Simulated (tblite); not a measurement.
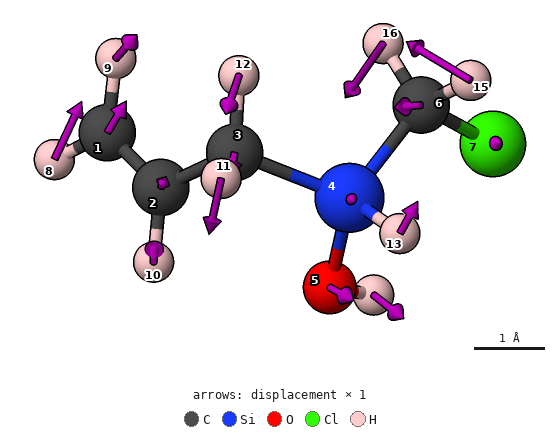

A relaxation of C4H9ClOSi. The starting structure is drawn; purple arrows show the displacements, at their true length. The two geometries are superimposed by the best rigid fit.

The picture is a ball-and-stick view, seen at a tilt.

All numbers below come from GFN2-xTB geometry optimisation, gas phase (tblite 0.8.0). 

Atoms of which element are displaced furthest, and by how much?

Hydrogen: up to 1.31 Å, against 0.61 Å for oxygen.

What did the optimiser do to the structure, and how much energy did it gain?

The largest move after the best rigid fit is that of an H atom, 1.31 Å. By element the largest moves are H 1.31 Å, O 0.61 Å, C 0.57 Å, Cl 0.26 Å, Si 0.18 Å. Among the contacts that change: C–Si 1.838 → 1.915 Å, O–Si 1.681 → 1.621 Å, C–H 1.128 → 1.086 Å, C–Si 1.876 → 1.906 Å. Among the angles between lasting bonds that change: O–Si–C 115.2° → 109.5°, Si–O–H 116.1° → 121.1°, Si–C–H 108.6° → 113.6°. Among other motions, groups turn about C–Si by about 50°, C–Si by about 30°, O–Si by about 20°. The energy falls by 35.5 kJ/mol in 153 geometry steps.

Run time: the GFN2-xTB geometry optimisation behind this (16 atoms in its input) took 1.8 s (wall time) on one thread of Arm Neoverse N1, with a peak memory of 0.18 GiB. The host was shared with other jobs.
